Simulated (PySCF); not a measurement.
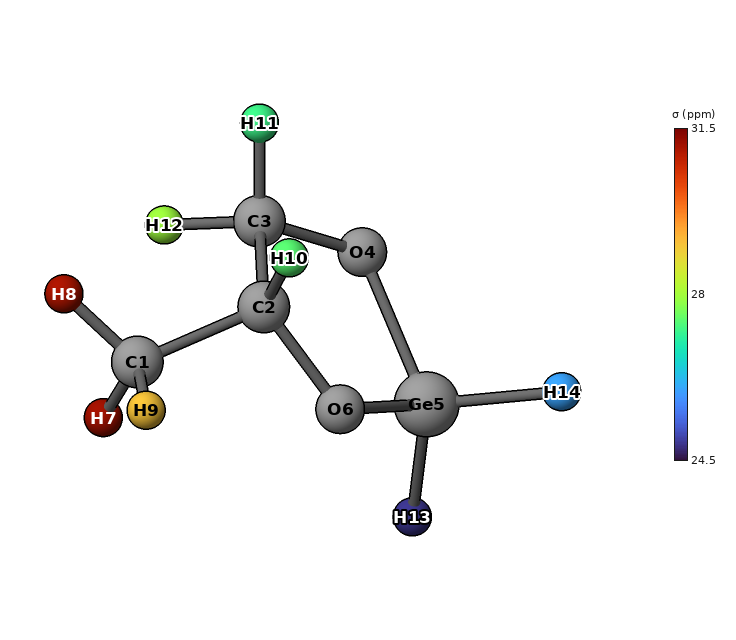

Atoms are coloured by their isotropic NMR shieldings (H only, the others grey). Geometry: a frame of a GFN2-xTB molecular-dynamics simulation, not a minimum. Method: GIAO PBE0/pcSseg-1 NMR shielding, non-relativistic, gas phase (PySCF 2.14.0).

Which H atom is the most shielded (lowest chemical shift)?

H7 (31.13 ppm).

Which H atom is the least shielded (highest chemical shift)?

H13 (24.86 ppm).

How wide is the range of H shifts?

6.27 ppm.

Give the isotropic NMR shieldings of the H atoms atom by atom.

```csv
atom,σ (ppm)
H7,31.13
H8,31.04
H9,29.06
H10,27.44
H11,27.26
H12,27.96
H13,24.86
H14,25.98
```

Timing: the PBE0/pcSseg-1 NMR shielding run behind this (14 atoms in its input) needed 62 s (wall time) on one thread (processor not recorded).
